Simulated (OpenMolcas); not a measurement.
# doublet CH2S+ at 3 levels

Aim: a comparison of 3 runs (UHF/STO-3G, UPBE/STO-3G, ROMP2/STO-3G) of doublet CH2S+. 

The calculation is run with OpenMolcas 26.06.

### 1 The system as given

The species is CH2S+ (4 atoms), meant as a doublet with charge +1. SMILES of the parent species: `C=S`. The shape is that of a PBE0-D4/def2-TZVP optimisation. That shape belongs to the parent species and isn't relaxed for this state.

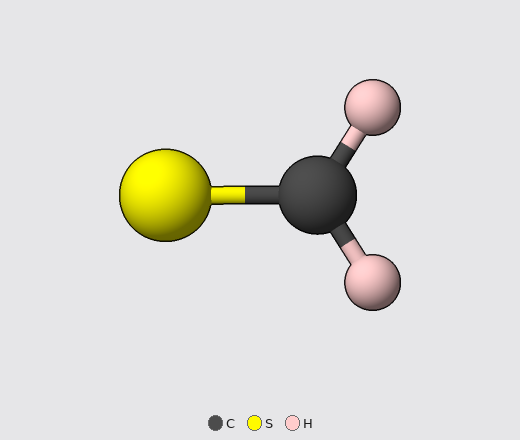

The structure, seen from a chosen angle (carbon dark grey, sulfur yellow, hydrogen pink).

### 2 A single-point energy at UHF/STO-3G (run 1)

input.xyz reads:

```xyz
4

C     -0.096100    -0.033540    -0.040190
S      1.308390     0.456540     0.547110
H     -0.972060    -0.177290     0.593080
H     -0.240220    -0.245710    -1.100000
```

mol.inp reads:

```
* CH2S Hartree-Fock
>>> EXPORT MOLCAS_PRINT=2
&GATEWAY
BasLib=$CurrDir
Coord=input.xyz
Basis=STO-3G
Group=NoSym
&SEWARD
&SCF
UHF
Charge=1
Spin=2
Thresholds=1e-10 1e-07 1e-07 1e-05
PrOrbitals=1 1
```

The basis set STO-3G is read from a file made from the Basis Set Exchange's data (not shown).

On the command line:

```console
$ export MOLCAS_MEM=1860
$ pymolcas mol.inp > mol.log
```

The program printed:

```text
--- Start Module: gateway ---
[...]
--- Stop Module: gateway /rc=_RC_ALL_IS_WELL_ ---
--- Start Module: seward ---
[...]
      Basis functions           16
--- Stop Module: seward /rc=_RC_ALL_IS_WELL_ ---
--- Start Module: scf ---
[...]
       Convergence after  33 Iterations
[...]
::    Total SCF energy                               -431.4816051605
[...]
      Total spin, S                                     0.7079546303
[...]
      Total electronic charge=   23.000000
      Total            charge=    1.000000
[...]
      Dipole Moment (debye):
      Origin of the operator (angstrom)=    0.8580    0.2994    0.3588
                   X= -1.0484E+00               Y= -3.6582E-01               Z= -4.3840E-01           Total=  1.1938E+00
      Center of Charge (angstrom)
[...]
--- Stop Module: scf /rc=_RC_ALL_IS_WELL_ ---
[...]
```

It took 2.1 s on 1 thread of Arm Neoverse V1, shared host; peak memory 0.37 GiB.

### 3 The energy at UPBE/STO-3G (run 2)

input.xyz is that of step 2.

mol.input reads:

```
* CH2S Kohn-Sham DFT
>>> EXPORT MOLCAS_PRINT=2

&GATEWAY
  BasLib
  $CurrDir
  Coord
  input.xyz
  Basis
  STO-3G
  Group
  NoSym

&SEWARD
  GridInput
  Grid=UltraFine
  End of Grid

&SCF
  UHF
  Charge
  1
  Spin
  2
  KSDFT
  PBE
  Thresholds
  1e-10 1e-07 1e-07 1e-05
  PrOrbitals
  1 1
```

The basis set STO-3G is read from a file made from the Basis Set Exchange's data (not shown).

On the command line:

```console
$ export MOLCAS_MEM=1860
$ pymolcas mol.input > mol.log
```

The program printed:

```text
--- Start Module: gateway ---
[...]
--- Stop Module: gateway /rc=_RC_ALL_IS_WELL_ ---
--- Start Module: seward ---
[...]
      Basis functions           16
--- Stop Module: seward /rc=_RC_ALL_IS_WELL_ ---
--- Start Module: scf ---
[...]
       Convergence after  17 Iterations
[...]
::    Total KS-DFT energy                            -432.0689702559
[...]
      Total spin, S                                     0.5052399988
[...]
      Total electronic charge=   23.000000
      Total            charge=    1.000000
[...]
      Dipole Moment (debye):
      Origin of the operator (angstrom)=    0.8580    0.2994    0.3588
                   X= -1.4295E+00               Y= -4.9879E-01               Z= -5.9775E-01           Total=  1.6278E+00
      Center of Charge (angstrom)
[...]
--- Stop Module: scf /rc=_RC_ALL_IS_WELL_ ---
[...]
```

It took 6 s on 1 thread of Arm Neoverse V1, shared host; peak memory 0.37 GiB.

### 4 The energy at ROMP2/STO-3G (run 3)

input.xyz is that of step 3.

mol.input reads:

```
* CH2S ROMP2
&GATEWAY
BasLib = $CurrDir
Coord = input.xyz
Basis = STO-3G
Group = NoSym
&SEWARD
&SCF
UHF
Charge = 1
Spin = 2
Thresholds = 1e-10 1e-07 1e-07 1e-05
PrOrbitals = 1 1
&RASSCF
FileOrb = $Project.UnaOrb
Spin = 2
Nactel = 1 0 0
Inactive = 11
Ras2 = 1
OutOrbitals = Canonical
OrbListing = Nothing
&CASPT2
IPEA = 0.0
Frozen = 6
```

The basis set STO-3G is read from a file made from the Basis Set Exchange's data (not shown).

On the command line:

```console
$ export MOLCAS_MEM=1860
$ pymolcas mol.input > mol.log
```

The program printed:

```text
--- Start Module: gateway ---
[...]
--- Stop Module: gateway /rc=_RC_ALL_IS_WELL_ ---
[...]
      Basis functions           16
[...]
       Convergence after  33 Iterations
[...]
::    Total SCF energy                               -431.4816051605
[...]
      Total spin, S                                     0.7079546303
[...]
--- Start Module: rasscf ---
[...]
      Number of active orbitals                  1
[...]
      Spin quantum number                      0.5
[...]
      Active orbitals                            1
[...]
      Number of CSFs                             1
[...]
      Number of root(s) required                 1
[...]
      Convergence after 11 iterations
[...]
      printout of CI-coefficients larger than  0.05 for root  1
      energy=    -431.466415
      conf/sym  1     Coeff  Weight
             1  u   1.00000 1.00000
      Natural orbitals and occupation numbers for root  1
      sym 1:   1.000000
      ************************************************************************************************************************
      *                                                    Final results                                                     *
[...]
::    RASSCF root number  1 Total energy:   -431.46641482
[...]
      Total electronic charge=   23.000000
      Total            charge=    1.000000
[...]
      Dipole Moment (debye):
      Origin of the operator (angstrom)=    0.8580    0.2994    0.3588
                   X= -1.9086E+00               Y= -6.6596E-01               Z= -7.9808E-01           Total=  2.1733E+00
      Center of Charge (angstrom)
[...]
--- Stop Module: rasscf /rc=_RC_ALL_IS_WELL_ ---
--- Start Module: caspt2 ---
[...]
      E2 (Variational):          -0.0957999888
      Total energy:            -431.5622148062
[...]
      Reference weight:           0.94685
[...]
::    CASPT2 Root  1     Total energy:   -431.56221481
[...]
```

It took 2.9 s on 1 thread of Arm Neoverse V1, shared host; peak memory 0.37 GiB.

### 5 The series

```tsv
run	level	integration grid	frozen core orbitals	energy (Eh)	HOMO energy (eV)	LUMO energy (eV)	⟨S²⟩	wall time
1	UHF/STO-3G	–	–	-431.481605	-19.01	-4.81	1.209	2.1 s
2	UPBE/STO-3G	UltraFine	–	-432.068970	-13.75	-11.76	0.761	6 s
3	ROMP2/STO-3G	–	6	-431.562215	–	–	–	2.9 s
```

### 6 Results

| quantity | value |
| --- | --- |
| run 3: total energy | -431.56221 Eh |

In runs 1, 2, 3 the basis is minimal, so the values are rough. Spin contamination of the reference: run 1 ⟨S²⟩ = 1.21. All runs together took 11 s, the longest 6 s.
